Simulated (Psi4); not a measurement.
Property calculation, with input and output: AlHBr

The run: property calculation of AlHBr, multiplicity 2, SMILES [AlH][Br]. Method and program: B3LYP/aug-pcseg-0, UKS (Psi4 1.11).

The geometry comes from this level: PBE0-D4/def2-TZVP.

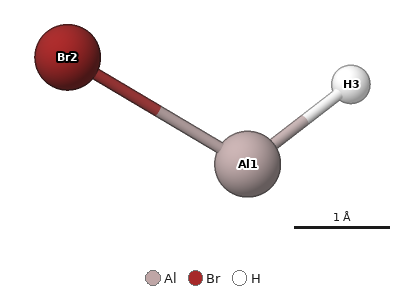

**Figure 1.** The input geometry (ball-and-stick view, seen at a tilt; atoms are numbered from 1 in the order of the input). Sticks mark near contacts. Bond lengths as drawn: Al–Br 2.28 Å and Al–H 1.60 Å.

**Key numbers**

- outcome: converged
- total energy: −2813.879551 hartree
- basis functions: 46
- ⟨S²⟩: 0.752
- dipole moment: 2.48 D
- hardware: 1 thread of Intel Xeon (Sapphire Rapids), 16 GiB of memory available, shared host
- wall time: 4.8 s
- peak memory: 0.39 GiB

**Input (run.py)**
```python
import psi4

psi4.set_memory(1600000000)
psi4.set_num_threads(1)
psi4.set_output_file('run.log', False)

molecule = psi4.geometry("""
0 2
Al    -0.296700    -0.628000    -0.239100
Br     1.584500     0.008600     0.871100
H     -1.298900     0.554600    -0.645300
symmetry c1
""")

options = {'basis': 'aug-pcseg-0', 'reference': 'uks', 'puream': True, 'scf_type': 'pk', 'dft_radial_points': 99, 'dft_spherical_points': 590, 'maxiter': 150}
psi4.set_options(options)

e, wfn = psi4.energy('b3lyp', return_wfn=True)
psi4.oeprop(wfn, 'DIPOLE', 'QUADRUPOLE', 'MULLIKEN_CHARGES', 'LOWDIN_CHARGES')
print(f'b3lyp energy: {e:.10f} Eh')
for k, v in sorted(psi4.core.scalar_variables().items()):
    print(f'{k:45s} {v:18.10f}')
```

Command:
```bash
python run.py
```

**What the program printed**
```
:21:20:22,96 INFO     [psi4.driver.driver:534] Return energy(): -2813.879550721921

    h
    h
    h

    -----------------------------------------------------------------------

    Memory:     1.5 GiB
    Threads:    1
                ecpint, einsums, f̶o̶r̶t̶e̶, gauxc, gcp, g̶d̶m̶a̶, geometric, g̶p̶u̶_̶d̶f̶c̶c̶,
                i̶n̶t̶e̶g̶r̶a̶t̶o̶r̶x̶x̶, i̶p̶i̶, libefp, m̶d̶i̶, m̶p̶2̶d̶, m̶r̶c̶c̶, ooo,
                o̶p̶e̶n̶f̶e̶r̶m̶i̶o̶n̶p̶s̶i̶4̶, pcmsolver, p̶s̶i̶4̶f̶o̶c̶k̶c̶i̶, p̶s̶i̶x̶a̶s̶,
                p̶y̶e̶i̶n̶s̶u̶m̶s̶, r̶e̶s̶p̶, s̶i̶m̶i̶n̶t̶, s̶n̶s̶m̶p̶2̶,
                v̶2̶r̶d̶m̶_̶c̶a̶s̶s̶c̶f̶

   => Loading Basis Set <=

    Name: AUG-PCSEG-0
    Role: ORBITAL
    Keyword: BASIS

         ---------------------------------------------------------
                                   SCF
                              UKS Reference
                        1 Threads,   1525 MiB Core
         ---------------------------------------------------------

  ==> Geometry <==

    Molecular point group: c1
    Full point group: Cs

    Geometry (in Angstrom), charge = 0, multiplicity = 2:

       Center              X                  Y                   Z               Mass
    ------------   -----------------  -----------------  -----------------  -----------------
         AL          -1.601575801733    -0.483812590773    -0.000000000000    26.981538530000
         BR           0.581734145582     0.156401993531     0.000000000000    78.918337600000
         H           -2.675576022680     0.705502155375     0.000000000000     1.007825032230

  Running in c1 symmetry.

  Rotational constants: A =      8.55735  B =      0.15338  C =      0.15068 [cm^-1]
  Rotational constants: A = 256542.79389  B =   4598.17805  C =   4517.21319 [MHz]
  Nuclear repulsion =  115.724118745442127

  Charge       = 0
  Multiplicity = 2
  Electrons    = 49
  Nalpha       = 25
  Nbeta        = 24

  ==> Algorithm <==

  SCF Algorithm Type is PK.
  DIIS enabled.
  MOM disabled.
  Fractional occupation disabled.
  Guess Type is SAD.
  Energy threshold   = 1.00e-06
  Density threshold  = 1.00e-06
  Integral threshold = 1.00e-12

  ==> Primary Basis <==

  Basis Set: AUG-PCSEG-0
    Blend: AUG-PCSEG-0
    Number of shells: 24
    Number of basis functions: 46
    Number of Cartesian functions: 47
    Spherical Harmonics?: true
    Max angular momentum: 2

  ==> DFT Potential <==

   => LibXC <=

    Version 7.1.2

   => Composite Functional: B3LYP <=

    B3LYP Hyb-GGA Exchange-Correlation Functional

    Deriv               =              1
    GGA                 =           TRUE
    Meta                =          FALSE

    Exchange Hybrid     =           TRUE
    MP2 Hybrid          =          FALSE

   => Exchange Functionals <=

    0.0800   Slater exchange
    0.7200         Becke 88

   => Exact (HF) Exchange <=

    0.2000               HF

   => Correlation Functionals <=

    0.1900   Vosko, Wilk & Nusair (VWN5_RPA)
    0.8100   Lee, Yang & Parr

   => LibXC Density Thresholds  <==

    XC_HYB_GGA_XC_B3LYP:  1.00E-15

   => Molecular Quadrature <=

    Radial Scheme          =       TREUTLER
    Pruning Scheme         =           NONE
    Nuclear Scheme         =       TREUTLER

    Blocking Scheme        =         OCTREE
    BS radius alpha        =              1
    Pruning alpha          =              1
    Radial Points          =             99
    Spherical Points       =            590
    Total Points           =         170696
    Total Blocks           =           1370
    Max Points             =            256
    Max Functions          =             45
    Weights Tolerance      =       1.00E-15

  ==> Integral Setup <==

  Using in-core PK algorithm.
   Calculation information:
      Number of atoms:                   3
      Number of AO shells:              24
      Number of primitives:             46
      Number of atomic orbitals:        47
      Number of basis functions:        46

      Integral cutoff                 1.00e-12
      Number of threads:                 1

  Performing in-core PK
  Using 1169642 doubles for integral storage.
  We computed 41747 shell quartets total.
  Whereas there are 45150 unique shell quartets.

  ==> DiskJK: Disk-Based J/K Matrices <==

    J tasked:                  Yes
    K tasked:                  Yes
    wK tasked:                  No
    Memory [MiB]:              978
    Schwarz Cutoff:          1E-12

  Cached 100.0% of DFT collocation blocks in 0.162 [GiB].

  Minimum eigenvalue in the overlap matrix is 9.6368009005E-03.
  Reciprocal condition number of the overlap matrix is 1.9206919898E-03.
    Using symmetric orthogonalization.

  ==> Pre-Iterations <==

  SCF Guess: Superposition of Atomic Densities via on-the-fly atomic UHF (no occupation information).

   -------------------------
    Irrep   Nso     Nmo
   -------------------------
     A         46      46
   -------------------------
    Total      46      46
   -------------------------

  ==> Iterations <==

                        Total Energy        Delta E     RMS |[F,P]|

   @UKS iter SAD: -2812.29199391027669   -2.81229e+03   0.00000e+00
   @UKS iter   1: -2813.70810388033806   -1.41611e+00   1.32620e-02 ADIIS/DIIS
   @UKS iter   2: -2813.51178929205935    1.96315e-01   1.53644e-02 ADIIS/DIIS
   @UKS iter   3: -2813.86519303587784   -3.53404e-01   2.52380e-03 ADIIS/DIIS
   @UKS iter   4: -2813.87935084082756   -1.41578e-02   3.40681e-04 ADIIS/DIIS
   @UKS iter   5: -2813.87953854928946   -1.87708e-04   6.92350e-05 DIIS
   @UKS iter   6: -2813.87955003259503   -1.14833e-05   1.52840e-05 DIIS
   @UKS iter   7: -2813.87955065392453   -6.21329e-07   4.63410e-06 DIIS
   @UKS iter   8: -2813.87955072192108   -6.79966e-08   7.39496e-07 DIIS
  Energy and wave function converged.

  ==> Post-Iterations <==

   Electrons on quadrature grid:
      Nalpha   =   25.0000003447 ; deviation = 3.447e-07
      Nbeta    =   24.0000002210 ; deviation = 2.210e-07
      Ntotal   =   49.0000005657 ; deviation = 5.657e-07

   @Spin Contamination Metric:   2.177313120E-03
   @S^2 Expected:                7.500000000E-01
   @S^2 Observed:                7.521773131E-01
   @S   Expected:                5.000000000E-01
   @S   Observed:                5.000000000E-01

    Orbital Energies [Eh]
    ---------------------

    Alpha Occupied:

       1A   -482.505280     2A    -61.795506     3A    -56.260606
       4A    -56.258710     5A    -56.258414     6A    -56.073823
       7A     -8.532852     8A     -6.503572     9A     -6.495922
      10A     -6.494675    11A     -4.143819    12A     -2.765531
      13A     -2.764769    14A     -2.761670    15A     -2.607375
      16A     -2.605275    17A     -2.604271    18A     -2.598275
      19A     -2.598236    20A     -0.773653    21A     -0.440038
      22A     -0.358105    23A     -0.318973    24A     -0.316136
      25A     -0.222922

    Alpha Virtual:

      26A     -0.094911    27A     -0.020233    28A     -0.000487
      29A      0.021126    30A      0.033707    31A      0.042591
      32A      0.065616    33A      0.095954    34A      0.102634
      35A      0.115410    36A      0.127990    37A      0.149733
      38A      0.229923    39A      0.560249    40A      0.571947
      41A      0.573468    42A      0.827350    43A      0.831103
      44A      1.051200    45A      1.064212    46A      1.096737

    Beta Occupied:

       1A   -482.504912     2A    -61.795259     3A    -56.259982
       4A    -56.258575     5A    -56.258018     6A    -56.070512
       7A     -8.532285     8A     -6.502532     9A     -6.495673
      10A     -6.493969    11A     -4.139703    12A     -2.762812
      13A     -2.760746    14A     -2.755977    15A     -2.606602
      16A     -2.604697    17A     -2.603442    18A     -2.597875
      19A     -2.597814    20A     -0.769558    21A     -0.423238
      22A     -0.342721    23A     -0.317540    24A     -0.309434

    Beta Virtual:

      25A     -0.131180    26A     -0.080372    27A     -0.014037
      28A      0.002272    29A      0.025252    30A      0.035812
      31A      0.053588    32A      0.074913    33A      0.096497
      34A      0.110367    35A      0.115259    36A      0.130568
      37A      0.150144    38A      0.240611    39A      0.568184
      40A      0.580730    41A      0.593020    42A      0.830835
      43A      0.853430    44A      1.051911    45A      1.066871
      46A      1.100277

    Final Occupation by Irrep:
              A
    DOCC [    24 ]
    SOCC [     1 ]
    NA   [    25 ]
    NB   [    24 ]

  @UKS Final Energy: -2813.87955072192108

   => Energetics <=

    Nuclear Repulsion Energy =            115.7241187454421265
    One-Electron Energy =               -4146.9883254976793978
    Two-Electron Energy =                1306.0903898252993258
    DFT Exchange-Correlation Energy =     -88.7057337949830895
    Empirical Dispersion Energy =           0.0000000000000000
    VV10 Nonlocal Energy =                  0.0000000000000000
    Total Energy =                      -2813.8795507219215324

  UHF NO Occupations:
  HONO-2 :   23  A 1.9999003
  HONO-1 :   24  A 1.9991148
  HONO-0 :   25  A 1.0000000
  LUNO+0 :   26  A 0.0008852
  LUNO+1 :   27  A 0.0000997
  LUNO+2 :   28  A 0.0000904
  LUNO+3 :   29  A 0.0000125

Computation Completed

Properties will be evaluated at   0.000000,   0.000000,   0.000000 [a0]

Properties computed using the SCF density matrix

 Multipole Moments:

 ------------------------------------------------------------------------------------
     Multipole            Electronic (a.u.)      Nuclear  (a.u.)        Total (a.u.)
 ------------------------------------------------------------------------------------

 L = 1.  Multiply by 2.5417464519 to convert [e a0] to [Debye]
 Dipole X            :          5.0407814           -5.9249837           -0.8842024
 Dipole Y            :         -0.2054725           -0.2078543           -0.4133268
 Dipole Z            :         -0.0000000           -0.0000000           -0.0000000
 Magnitude           :                                                    0.9760394

 ------------------------------------------------------------------------------------

	total time  =          4 seconds =       0.07 minutes

Properties will be evaluated at   0.000000,   0.000000,   0.000000 [a0]
OEProp: No title given, name of density matrix used for the following properties is 'SCF alpha density'

 Multipole Moments:

 ------------------------------------------------------------------------------------
     Multipole            Electronic (a.u.)      Nuclear  (a.u.)        Total (a.u.)
 ------------------------------------------------------------------------------------

 L = 1.  Multiply by 2.5417464519 to convert [e a0] to [Debye]
 Dipole X            :          5.0407814           -5.9249837           -0.8842024
 Dipole Y            :         -0.2054725           -0.2078543           -0.4133268
 Dipole Z            :         -0.0000000           -0.0000000           -0.0000000
 Magnitude           :                                                    0.9760394

 L = 2.  Multiply by 1.3450342976 to convert [e a0^2] to [Debye ang]
 Quadrupole XX       :       -211.9584037          186.9409737          -25.0174300
 Quadrupole XY       :        -39.2111710           40.6031558            1.3919849
 Quadrupole XZ       :         -0.0000000            0.0000000           -0.0000000
 Quadrupole YY       :        -41.2442654           15.7014679          -25.5427976
 Quadrupole YZ       :          0.0000000            0.0000000            0.0000000
 Quadrupole ZZ       :        -22.6844486            0.0000000          -22.6844486
 Traceless XX        :       -119.9960311          119.3934932           -0.6025380
 Traceless YY        :         50.7181071          -51.8460127           -1.1279055
 Traceless ZZ        :         69.2779240          -67.5474805            1.7304435

 ------------------------------------------------------------------------------------
  Mulliken Charges: (a.u.)
   Center  Symbol    Alpha    Beta     Spin     Total
       1    AL     6.67140  5.91428  0.75712  0.41433
       2    BR    17.68242 17.62064  0.06177 -0.30306
       3     H     0.64619  0.46508  0.18111 -0.11127

   Total alpha = 25.00000, Total beta = 24.00000, Total charge =  0.00000

  Lowdin Charges: (a.u.)
   Center  Symbol    Alpha    Beta     Spin     Total
       1    AL     6.61311  5.86604  0.74707  0.52086
       2    BR    17.72167 17.61303  0.10863 -0.33470
       3     H     0.66523  0.52093  0.14430 -0.18616

  Total alpha = 25.00000, Total beta = 24.00000, Total charge =  0.00000
```

**Standard output**
```
b3lyp energy: -2813.8795507219 Eh
CURRENT ENERGY                                  -2813.8795507219
CURRENT REFERENCE ENERGY                        -2813.8795507219
DD SOLVATION ENERGY                                 0.0000000000
DFT FUNCTIONAL TOTAL ENERGY                     -2813.8795507219
DFT TOTAL ENERGY                                -2813.8795507219
DFT VV10 ENERGY                                     0.0000000000
DFT XC ENERGY                                     -88.7057337950
GRID ELECTRONS ALPHA                               25.0000003447
GRID ELECTRONS BETA                                24.0000002210
GRID ELECTRONS TOTAL                               49.0000005657
NUCLEAR REPULSION ENERGY                          115.7241187454
ONE-ELECTRON ENERGY                             -4146.9883254977
PCM POLARIZATION ENERGY                             0.0000000000
PE ENERGY                                           0.0000000000
SCF ITERATION ENERGY                            -2813.8795507219
SCF ITERATIONS                                      8.0000000000
SCF TOTAL ENERGY                                -2813.8795507219
TWO-ELECTRON ENERGY                              1306.0903898253
XC GRID RADIAL POINTS                              99.0000000000
XC GRID SPHERICAL POINTS                          590.0000000000
XC GRID TOTAL POINTS                           170696.0000000000
```
